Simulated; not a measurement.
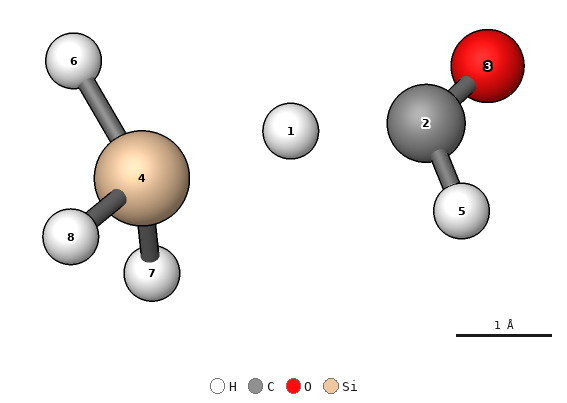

Figure 1. The structure as given in the input (ball-and-stick view, seen at a tilt; atoms are numbered from 1 in the order of the input). Bond lengths as drawn: C–H 1.14 Å, C–O 1.20 Å and H–Si 1.51 Å.

Molecular dynamics of CH5OSi (part 1 of 4)

CH5OSi, multiplicity 2, computed with UKS PBE/cc-pVDZ.

It belongs to a series of runs on one base structure; here: dynamics from the highest image of the converged band. Figures and captions count atoms from 1; the log counts them from 0 in places.

### The program's output
```
Engine: dft, x86_64-unknown-linux-gnu
Functional definition: PBE
  parameter kappa = 0.804
  parameter beta = 0.06672455060314922
  exchange = pbe_x(kappa = kappa, mu = beta*pi^2/3)
  correlation = pbe_c(beta = beta)
843 factors; their error is unknown
mean field evaluation 1: about -11029.5038 eV, gradient 2.6e1 eV
mean field evaluation 2: about -11013.2613 eV, gradient 6.6e1 eV
mean field evaluation 4: about -11032.2808 eV, gradient 4.3e0 eV
mean field evaluation 8: about -11032.4095 eV, gradient 1.3e-1 eV
mean field evaluation 16: about -11032.3821 eV, gradient 8.5e-5 eV
mean field -11032.38210571 eV, -405.4325643676 hartree, gradient 2.5e-5 eV, S^2 0.752880; 1 other end points of the search recorded, 0 dependent functions left out
the calculation of the forces begins
reference -11032.38213943 eV, -405.4325656068 hartree; 17, 16 occupied and 54, 55 virtual orbitals, 843 factors
md step     0: t =     0.00 fs  T =   100.0 K  F+E_penalty+E_count = -11032.38210571 eV  E_kin = 0.077556 eV  conserved = -11032.30454971 eV  (42 SCF iters)
these checks for a lower state are left out or cut short: starts, cluster_reference, orbital_swaps, neighbouring_geometries, increment
843 factors; their error is unknown
mean field -11032.38065894 eV, -405.4325112000 hartree, gradient 2.5e-5 eV, S^2 0.752886; 0 other end points of the search recorded, 0 dependent functions left out
the calculation of the forces begins
reference -11032.38069263 eV, -405.4325124379 hartree; 17, 16 occupied and 54, 55 virtual orbitals, 843 factors
md step     1: t =     0.50 fs  T =    98.2 K  F+E_penalty+E_count = -11032.38065894 eV  E_kin = 0.076126 eV  conserved = -11032.30453253 eV  (33 SCF iters)
[... from here on the SCF iterations and repeated set-up lines of each step are left out, up to the last step ...]
md step     2: t =     1.00 fs  T =    92.9 K  F+E_penalty+E_count = -11032.37655299 eV  E_kin = 0.072058 eV  conserved = -11032.30449479 eV  (33 SCF iters)
md step     3: t =     1.50 fs  T =    85.0 K  F+E_penalty+E_count = -11032.37036701 eV  E_kin = 0.065924 eV  conserved = -11032.30444338 eV  (28 SCF iters)
md step     4: t =     2.00 fs  T =    75.5 K  F+E_penalty+E_count = -11032.36290350 eV  E_kin = 0.058518 eV  conserved = -11032.30438586 eV  (28 SCF iters)
md step     5: t =     2.50 fs  T =    65.4 K  F+E_penalty+E_count = -11032.35506699 eV  E_kin = 0.050737 eV  conserved = -11032.30432977 eV  (27 SCF iters)
md step     6: t =     3.00 fs  T =    56.0 K  F+E_penalty+E_count = -11032.34774464 eV  E_kin = 0.043463 eV  conserved = -11032.30428152 eV  (27 SCF iters)
md step     7: t =     3.50 fs  T =    48.3 K  F+E_penalty+E_count = -11032.34170323 eV  E_kin = 0.037457 eV  conserved = -11032.30424589 eV  (27 SCF iters)
md step     8: t =     4.00 fs  T =    42.9 K  F+E_penalty+E_count = -11032.33751087 eV  E_kin = 0.033285 eV  conserved = -11032.30422589 eV  (28 SCF iters)
md step     9: t =     4.50 fs  T =    40.3 K  F+E_penalty+E_count = -11032.33548732 eV  E_kin = 0.031265 eV  conserved = -11032.30422277 eV  (27 SCF iters)
md step    10: t =     5.00 fs  T =    40.5 K  F+E_penalty+E_count = -11032.33568292 eV  E_kin = 0.031447 eV  conserved = -11032.30423616 eV  (27 SCF iters)
md step    11: t =     5.50 fs  T =    43.3 K  F+E_penalty+E_count = -11032.33788429 eV  E_kin = 0.033620 eV  conserved = -11032.30426424 eV  (27 SCF iters)
md step    12: t =     6.00 fs  T =    48.1 K  F+E_penalty+E_count = -11032.34164393 eV  E_kin = 0.037340 eV  conserved = -11032.30430393 eV  (27 SCF iters)
md step    13: t =     6.50 fs  T =    54.1 K  F+E_penalty+E_count = -11032.34633084 eV  E_kin = 0.041980 eV  conserved = -11032.30435099 eV  (27 SCF iters)
md step    14: t =     7.00 fs  T =    60.3 K  F+E_penalty+E_count = -11032.35119989 eV  E_kin = 0.046800 eV  conserved = -11032.30440022 eV  (26 SCF iters)
md step    15: t =     7.50 fs  T =    65.8 K  F+E_penalty+E_count = -11032.35547688 eV  E_kin = 0.051031 eV  conserved = -11032.30444553 eV  (26 SCF iters)
md step    16: t =     8.00 fs  T =    69.6 K  F+E_penalty+E_count = -11032.35845507 eV  E_kin = 0.053974 eV  conserved = -11032.30448082 eV  (27 SCF iters)
md step    17: t =     8.50 fs  T =    71.0 K  F+E_penalty+E_count = -11032.35959356 eV  E_kin = 0.055093 eV  conserved = -11032.30450035 eV  (27 SCF iters)
md step    18: t =     9.00 fs  T =    69.8 K  F+E_penalty+E_count = -11032.35860560 eV  E_kin = 0.054105 eV  conserved = -11032.30450010 eV  (27 SCF iters)
md step    19: t =     9.50 fs  T =    65.8 K  F+E_penalty+E_count = -11032.35551888 eV  E_kin = 0.051040 eV  conserved = -11032.30447890 eV  (26 SCF iters)
md step    20: t =    10.00 fs  T =    59.6 K  F+E_penalty+E_count = -11032.35069065 eV  E_kin = 0.046251 eV  conserved = -11032.30443929 eV  (27 SCF iters)
md step    21: t =    10.50 fs  T =    52.1 K  F+E_penalty+E_count = -11032.34476518 eV  E_kin = 0.040378 eV  conserved = -11032.30438753 eV  (27 SCF iters)
md step    22: t =    11.00 fs  T =    44.1 K  F+E_penalty+E_count = -11032.33857311 eV  E_kin = 0.034240 eV  conserved = -11032.30433279 eV  (26 SCF iters)
md step    23: t =    11.50 fs  T =    37.0 K  F+E_penalty+E_count = -11032.33298760 eV  E_kin = 0.028702 eV  conserved = -11032.30428530 eV  (27 SCF iters)
md step    24: t =    12.00 fs  T =    31.6 K  F+E_penalty+E_count = -11032.32876657 eV  E_kin = 0.024513 eV  conserved = -11032.30425331 eV  (27 SCF iters)
md step    25: t =    12.50 fs  T =    28.6 K  F+E_penalty+E_count = -11032.32642025 eV  E_kin = 0.022178 eV  conserved = -11032.30424193 eV  (27 SCF iters)
md step    26: t =    13.00 fs  T =    28.2 K  F+E_penalty+E_count = -11032.32613288 eV  E_kin = 0.021882 eV  conserved = -11032.30425131 eV  (25 SCF iters)
md step    27: t =    13.50 fs  T =    30.3 K  F+E_penalty+E_count = -11032.32775746 eV  E_kin = 0.023480 eV  conserved = -11032.30427778 eV  (26 SCF iters)
md step    28: t =    14.00 fs  T =    34.2 K  F+E_penalty+E_count = -11032.33087496 eV  E_kin = 0.026560 eV  conserved = -11032.30431458 eV  (26 SCF iters)
md step    29: t =    14.50 fs  T =    39.4 K  F+E_penalty+E_count = -11032.33489790 eV  E_kin = 0.030544 eV  conserved = -11032.30435424 eV  (27 SCF iters)
md step    30: t =    15.00 fs  T =    44.9 K  F+E_penalty+E_count = -11032.33918642 eV  E_kin = 0.034796 eV  conserved = -11032.30439032 eV  (44 SCF iters)
md step    31: t =    15.50 fs  T =    49.9 K  F+E_penalty+E_count = -11032.34315102 eV  E_kin = 0.038733 eV  conserved = -11032.30441830 eV  (27 SCF iters)
md step    32: t =    16.00 fs  T =    54.0 K  F+E_penalty+E_count = -11032.34632640 eV  E_kin = 0.041891 eV  conserved = -11032.30443578 eV  (26 SCF iters)
md step    33: t =    16.50 fs  T =    56.7 K  F+E_penalty+E_count = -11032.34841236 eV  E_kin = 0.043970 eV  conserved = -11032.30444218 eV  (27 SCF iters)
md step    34: t =    17.00 fs  T =    57.8 K  F+E_penalty+E_count = -11032.34928597 eV  E_kin = 0.044848 eV  conserved = -11032.30443828 eV  (28 SCF iters)
md step    35: t =    17.50 fs  T =    57.5 K  F+E_penalty+E_count = -11032.34899198 eV  E_kin = 0.044567 eV  conserved = -11032.30442548 eV  (27 SCF iters)
md step    36: t =    18.00 fs  T =    55.8 K  F+E_penalty+E_count = -11032.34771918 eV  E_kin = 0.043313 eV  conserved = -11032.30440601 eV  (27 SCF iters)
md step    37: t =    18.50 fs  T =    53.4 K  F+E_penalty+E_count = -11032.34576570 eV  E_kin = 0.041383 eV  conserved = -11032.30438248 eV  (28 SCF iters)
md step    38: t =    19.00 fs  T =    50.5 K  F+E_penalty+E_count = -11032.34349717 eV  E_kin = 0.039139 eV  conserved = -11032.30435779 eV  (28 SCF iters)
md step    39: t =    19.50 fs  T =    47.7 K  F+E_penalty+E_count = -11032.34129956 eV  E_kin = 0.036965 eV  conserved = -11032.30433503 eV  (27 SCF iters)
md step    40: t =    20.00 fs  T =    45.4 K  F+E_penalty+E_count = -11032.33952951 eV  E_kin = 0.035212 eV  conserved = -11032.30431719 eV  (28 SCF iters)
md step    41: t =    20.50 fs  T =    44.0 K  F+E_penalty+E_count = -11032.33846638 eV  E_kin = 0.034160 eV  conserved = -11032.30430685 eV  (26 SCF iters)
md step    42: t =    21.00 fs  T =    43.8 K  F+E_penalty+E_count = -11032.33827165 eV  E_kin = 0.033966 eV  conserved = -11032.30430578 eV  (28 SCF iters)
md step    43: t =    21.50 fs  T =    44.7 K  F+E_penalty+E_count = -11032.33896191 eV  E_kin = 0.034647 eV  conserved = -11032.30431452 eV  (27 SCF iters)
md step    44: t =    22.00 fs  T =    46.5 K  F+E_penalty+E_count = -11032.34040144 eV  E_kin = 0.036069 eV  conserved = -11032.30433211 eV  (27 SCF iters)
md step    45: t =    22.50 fs  T =    48.9 K  F+E_penalty+E_count = -11032.34231889 eV  E_kin = 0.037963 eV  conserved = -11032.30435593 eV  (28 SCF iters)
md step    46: t =    23.00 fs  T =    51.5 K  F+E_penalty+E_count = -11032.34434985 eV  E_kin = 0.039968 eV  conserved = -11032.30438178 eV  (27 SCF iters)
md step    47: t =    23.50 fs  T =    53.8 K  F+E_penalty+E_count = -11032.34610264 eV  E_kin = 0.041698 eV  conserved = -11032.30440467 eV  (27 SCF iters)
md step    48: t =    24.00 fs  T =    55.2 K  F+E_penalty+E_count = -11032.34723807 eV  E_kin = 0.042819 eV  conserved = -11032.30441934 eV  (27 SCF iters)
md step    49: t =    24.50 fs  T =    55.6 K  F+E_penalty+E_count = -11032.34754963 eV  E_kin = 0.043128 eV  conserved = -11032.30442176 eV  (28 SCF iters)
md step    50: t =    25.00 fs  T =    54.9 K  F+E_penalty+E_count = -11032.34702398 eV  E_kin = 0.042614 eV  conserved = -11032.30441039 eV  (27 SCF iters)
md step    51: t =    25.50 fs  T =    53.5 K  F+E_penalty+E_count = -11032.34586189 eV  E_kin = 0.041475 eV  conserved = -11032.30438704 eV  (28 SCF iters)
md step    52: t =    26.00 fs  T =    51.7 K  F+E_penalty+E_count = -11032.34444592 eV  E_kin = 0.040088 eV  conserved = -11032.30435747 eV  (28 SCF iters)
md step    53: t =    26.50 fs  T =    50.2 K  F+E_penalty+E_count = -11032.34325211 eV  E_kin = 0.038922 eV  conserved = -11032.30432986 eV  (28 SCF iters)
md step    54: t =    27.00 fs  T =    49.5 K  F+E_penalty+E_count = -11032.34272336 eV  E_kin = 0.038411 eV  conserved = -11032.30431244 eV  (28 SCF iters)
md step    55: t =    27.50 fs  T =    50.1 K  F+E_penalty+E_count = -11032.34313851 eV  E_kin = 0.038827 eV  conserved = -11032.30431166 eV  (27 SCF iters)
md step    56: t =    28.00 fs  T =    51.8 K  F+E_penalty+E_count = -11032.34451539 eV  E_kin = 0.040186 eV  conserved = -11032.30432931 eV  (28 SCF iters)
md step    57: t =    28.50 fs  T =    54.4 K  F+E_penalty+E_count = -11032.34658392 eV  E_kin = 0.042222 eV  conserved = -11032.30436181 eV  (28 SCF iters)
md step    58: t =    29.00 fs  T =    57.3 K  F+E_penalty+E_count = -11032.34884126 eV  E_kin = 0.044440 eV  conserved = -11032.30440117 eV  (26 SCF iters)
md step    59: t =    29.50 fs  T =    59.6 K  F+E_penalty+E_count = -11032.35067448 eV  E_kin = 0.046237 eV  conserved = -11032.30443730 eV  (27 SCF iters)
md step    60: t =    30.00 fs  T =    60.7 K  F+E_penalty+E_count = -11032.35151519 eV  E_kin = 0.047054 eV  conserved = -11032.30446114 eV  (27 SCF iters)
md step    61: t =    30.50 fs  T =    60.0 K  F+E_penalty+E_count = -11032.35098042 eV  E_kin = 0.046513 eV  conserved = -11032.30446696 eV  (27 SCF iters)
md step    62: t =    31.00 fs  T =    57.4 K  F+E_penalty+E_count = -11032.34896344 eV  E_kin = 0.044510 eV  conserved = -11032.30445356 eV  (27 SCF iters)
md step    63: t =    31.50 fs  T =    53.2 K  F+E_penalty+E_count = -11032.34565541 eV  E_kin = 0.041231 eV  conserved = -11032.30442403 eV  (31 SCF iters)
md step    64: t =    32.00 fs  T =    47.9 K  F+E_penalty+E_count = -11032.34150015 eV  E_kin = 0.037116 eV  conserved = -11032.30438457 eV  (28 SCF iters)
md step    65: t =    32.50 fs  T =    42.2 K  F+E_penalty+E_count = -11032.33710064 eV  E_kin = 0.032758 eV  conserved = -11032.30434254 eV  (28 SCF iters)
md step    66: t =    33.00 fs  T =    37.1 K  F+E_penalty+E_count = -11032.33310426 eV  E_kin = 0.028799 eV  conserved = -11032.30430526 eV  (27 SCF iters)
md step    67: t =    33.50 fs  T =    33.3 K  F+E_penalty+E_count = -11032.33009152 eV  E_kin = 0.025814 eV  conserved = -11032.30427791 eV  (27 SCF iters)
md step    68: t =    34.00 fs  T =    31.2 K  F+E_penalty+E_count = -11032.32849041 eV  E_kin = 0.024227 eV  conserved = -11032.30426371 eV  (26 SCF iters)
md step    69: t =    34.50 fs  T =    31.3 K  F+E_penalty+E_count = -11032.32852429 eV  E_kin = 0.024261 eV  conserved = -11032.30426348 eV  (26 SCF iters)
md step    70: t =    35.00 fs  T =    33.4 K  F+E_penalty+E_count = -11032.33019640 eV  E_kin = 0.025920 eV  conserved = -11032.30427612 eV  (27 SCF iters)
md step    71: t =    35.50 fs  T =    37.4 K  F+E_penalty+E_count = -11032.33330511 eV  E_kin = 0.029006 eV  conserved = -11032.30429915 eV  (27 SCF iters)
md step    72: t =    36.00 fs  T =    42.7 K  F+E_penalty+E_count = -11032.33748149 eV  E_kin = 0.033152 eV  conserved = -11032.30432938 eV  (28 SCF iters)
md step    73: t =    36.50 fs  T =    48.8 K  F+E_penalty+E_count = -11032.34223995 eV  E_kin = 0.037877 eV  conserved = -11032.30436334 eV  (28 SCF iters)
md step    74: t =    37.00 fs  T =    55.0 K  F+E_penalty+E_count = -11032.34703477 eV  E_kin = 0.042637 eV  conserved = -11032.30439738 eV  (28 SCF iters)
md step    75: t =    37.50 fs  T =    60.5 K  F+E_penalty+E_count = -11032.35131846 eV  E_kin = 0.046890 eV  conserved = -11032.30442828 eV  (28 SCF iters)
md step    76: t =    38.00 fs  T =    64.7 K  F+E_penalty+E_count = -11032.35459850 eV  E_kin = 0.050146 eV  conserved = -11032.30445253 eV  (27 SCF iters)
md step    77: t =    38.50 fs  T =    67.1 K  F+E_penalty+E_count = -11032.35649355 eV  E_kin = 0.052027 eV  conserved = -11032.30446684 eV  (28 SCF iters)
md step    78: t =    39.00 fs  T =    67.5 K  F+E_penalty+E_count = -11032.35678651 eV  E_kin = 0.052318 eV  conserved = -11032.30446839 eV  (28 SCF iters)
md step    79: t =    39.50 fs  T =    65.8 K  F+E_penalty+E_count = -11032.35546996 eV  E_kin = 0.051015 eV  conserved = -11032.30445506 eV  (27 SCF iters)
md step    80: t =    40.00 fs  T =    62.3 K  F+E_penalty+E_count = -11032.35277712 eV  E_kin = 0.048351 eV  conserved = -11032.30442635 eV  (27 SCF iters)
md step    81: t =    40.50 fs  T =    57.8 K  F+E_penalty+E_count = -11032.34918618 eV  E_kin = 0.044802 eV  conserved = -11032.30438412 eV  (28 SCF iters)
md step    82: t =    41.00 fs  T =    52.9 K  F+E_penalty+E_count = -11032.34538648 eV  E_kin = 0.041053 eV  conserved = -11032.30433322 eV  (27 SCF iters)
md step    83: t =    41.50 fs  T =    48.9 K  F+E_penalty+E_count = -11032.34219876 eV  E_kin = 0.037917 eV  conserved = -11032.30428132 eV  (28 SCF iters)
md step    84: t =    42.00 fs  T =    46.7 K  F+E_penalty+E_count = -11032.34045245 eV  E_kin = 0.036214 eV  conserved = -11032.30423808 eV  (26 SCF iters)
md step    85: t =    42.50 fs  T =    47.2 K  F+E_penalty+E_count = -11032.34083594 eV  E_kin = 0.036623 eV  conserved = -11032.30421245 eV  (26 SCF iters)
md step    86: t =    43.00 fs  T =    51.0 K  F+E_penalty+E_count = -11032.34375364 eV  E_kin = 0.039542 eV  conserved = -11032.30421122 eV  (31 SCF iters)
md step    87: t =    43.50 fs  T =    58.0 K  F+E_penalty+E_count = -11032.34922346 eV  E_kin = 0.044987 eV  conserved = -11032.30423629 eV  (27 SCF iters)
md step    88: t =    44.00 fs  T =    67.8 K  F+E_penalty+E_count = -11032.35684839 eV  E_kin = 0.052564 eV  conserved = -11032.30428400 eV  (27 SCF iters)
md step    89: t =    44.50 fs  T =    79.3 K  F+E_penalty+E_count = -11032.36587373 eV  E_kin = 0.061528 eV  conserved = -11032.30434577 eV  (27 SCF iters)
md step    90: t =    45.00 fs  T =    91.4 K  F+E_penalty+E_count = -11032.37531908 eV  E_kin = 0.070908 eV  conserved = -11032.30441079 eV  (27 SCF iters)
md step    91: t =    45.50 fs  T =   102.7 K  F+E_penalty+E_count = -11032.38415123 eV  E_kin = 0.079684 eV  conserved = -11032.30446770 eV  (33 SCF iters)
md step    92: t =    46.00 fs  T =   112.1 K  F+E_penalty+E_count = -11032.39146014 eV  E_kin = 0.086953 eV  conserved = -11032.30450761 eV  (33 SCF iters)
md step    93: t =    46.50 fs  T =   118.7 K  F+E_penalty+E_count = -11032.39659966 eV  E_kin = 0.092074 eV  conserved = -11032.30452535 eV  (33 SCF iters)
md step    94: t =    47.00 fs  T =   122.2 K  F+E_penalty+E_count = -11032.39927137 eV  E_kin = 0.094752 eV  conserved = -11032.30451977 eV  (33 SCF iters)
md step    95: t =    47.50 fs  T =   122.6 K  F+E_penalty+E_count = -11032.39954581 eV  E_kin = 0.095053 eV  conserved = -11032.30449321 eV  (33 SCF iters)
md step    96: t =    48.00 fs  T =   120.4 K  F+E_penalty+E_count = -11032.39782764 eV  E_kin = 0.093377 eV  conserved = -11032.30445060 eV  (33 SCF iters)
md step    97: t =    48.50 fs  T =   116.5 K  F+E_penalty+E_count = -11032.39477953 eV  E_kin = 0.090381 eV  conserved = -11032.30439859 eV  (32 SCF iters)
md step    98: t =    49.00 fs  T =   112.0 K  F+E_penalty+E_count = -11032.39121970 eV  E_kin = 0.086876 eV  conserved = -11032.30434382 eV  (27 SCF iters)
md step    99: t =    49.50 fs  T =   107.9 K  F+E_penalty+E_count = -11032.38801109 eV  E_kin = 0.083718 eV  conserved = -11032.30429332 eV  (27 SCF iters)
md step   100: t =    50.00 fs  T =   105.3 K  F+E_penalty+E_count = -11032.38595102 eV  E_kin = 0.081698 eV  conserved = -11032.30425315 eV  (26 SCF iters)
md step   101: t =    50.50 fs  T =   105.0 K  F+E_penalty+E_count = -11032.38567434 eV  E_kin = 0.081446 eV  conserved = -11032.30422802 eV  (26 SCF iters)
md step   102: t =    51.00 fs  T =   107.5 K  F+E_penalty+E_count = -11032.38757752 eV  E_kin = 0.083357 eV  conserved = -11032.30422099 eV  (26 SCF iters)
md step   103: t =    51.50 fs  T =   112.9 K  F+E_penalty+E_count = -11032.39177016 eV  E_kin = 0.087537 eV  conserved = -11032.30423309 eV  (27 SCF iters)
md step   104: t =    52.00 fs  T =   120.9 K  F+E_penalty+E_count = -11032.39805881 eV  E_kin = 0.093796 eV  conserved = -11032.30426322 eV  (27 SCF iters)
md step   105: t =    52.50 fs  T =   131.1 K  F+E_penalty+E_count = -11032.40596530 eV  E_kin = 0.101657 eV  conserved = -11032.30430824 eV  (27 SCF iters)
md step   106: t =    53.00 fs  T =   142.4 K  F+E_penalty+E_count = -11032.41477898 eV  E_kin = 0.110416 eV  conserved = -11032.30436286 eV  (26 SCF iters)
md step   107: t =    53.50 fs  T =   153.7 K  F+E_penalty+E_count = -11032.42364053 eV  E_kin = 0.119220 eV  conserved = -11032.30442034 eV  (33 SCF iters)
md step   108: t =    54.00 fs  T =   164.0 K  F+E_penalty+E_count = -11032.43164992 eV  E_kin = 0.127177 eV  conserved = -11032.30447291 eV  (29 SCF iters)
md step   109: t =    54.50 fs  T =   172.1 K  F+E_penalty+E_count = -11032.43798989 eV  E_kin = 0.133477 eV  conserved = -11032.30451282 eV  (33 SCF iters)
md step   110: t =    55.00 fs  T =   177.3 K  F+E_penalty+E_count = -11032.44204992 eV  E_kin = 0.137517 eV  conserved = -11032.30453306 eV  (33 SCF iters)
md step   111: t =    55.50 fs  T =   179.2 K  F+E_penalty+E_count = -11032.44353420 eV  E_kin = 0.139005 eV  conserved = -11032.30452898 eV  (31 SCF iters)
md step   112: t =    56.00 fs  T =   178.0 K  F+E_penalty+E_count = -11032.44253178 eV  E_kin = 0.138032 eV  conserved = -11032.30449966 eV  (32 SCF iters)
md step   113: t =    56.50 fs  T =   174.2 K  F+E_penalty+E_count = -11032.43952885 eV  E_kin = 0.135080 eV  conserved = -11032.30444859 eV  (32 SCF iters)
```

Run time: the PBE/cc-pVDZ dynamics run behind this (8 atoms in its input) took 3.5 min of wall time on 2 threads of Intel Xeon Platinum 8488C (Sapphire Rapids), with a peak memory of 0.17 GiB. The command was `dft run input.yaml --threads 2 --pin off --max-ram 3072MiB --backend cpu --events-out ev --progress --plain --runs-dir out`. The host was shared with other jobs. The program was a development build.
